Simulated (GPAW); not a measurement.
# Carbon nanotube (4, 4); a C-C pair replaced by N-N: one junction, three ways to compute it

The conductance of a carbon nanotube (4, 4); a C-C pair replaced by N-N at zero bias, for electrons of each energy, on one geometry (GPAW), by PBE and SZP basis; PBE and SZ basis; revPBE and SZP basis. SZ, SZP and DZP are atomic-orbital bases of growing size. The atoms stand where they were built, without relaxation. Both spins are treated alike.

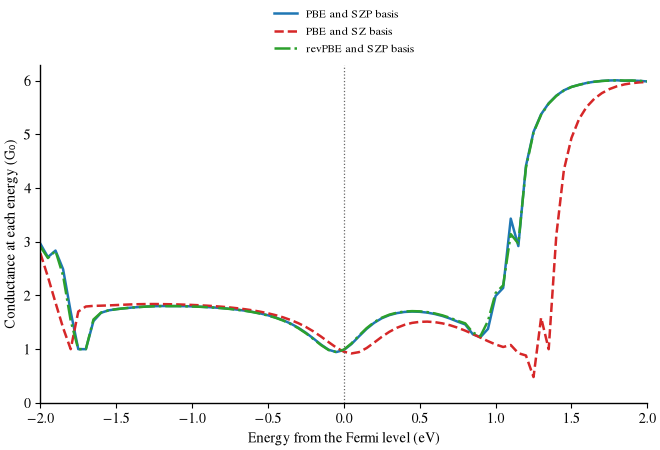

```
                 run  conductance at the Fermi level (G₀ = 2e²/h)
   PBE and SZP basis                                        0.982
    PBE and SZ basis                                        0.951
revPBE and SZP basis                                        0.990
```

At the Fermi level the conductances lie within 5 % of each other. The largest difference from the first one anywhere in the window is 4.6 G₀. Peaks and dips narrower than the step between energies can be missed or misdrawn.

Measured cost of this study's runs, whether or not they are used above (GPAW, transmission, C95N, 192 atoms, k-mesh 1×1×3, transverse mesh 1×1), all on 1 thread of AMD EPYC 9R14 (Zen 4), shared host:

| level | basis | wall time |
| --- | --- | --- |
| PBE, LCAO | szp(dzp) | 25 min |
| PBE, LCAO | sz(dzp) | 4.9 min |
| revPBE, LCAO | szp(dzp) | 25 min |
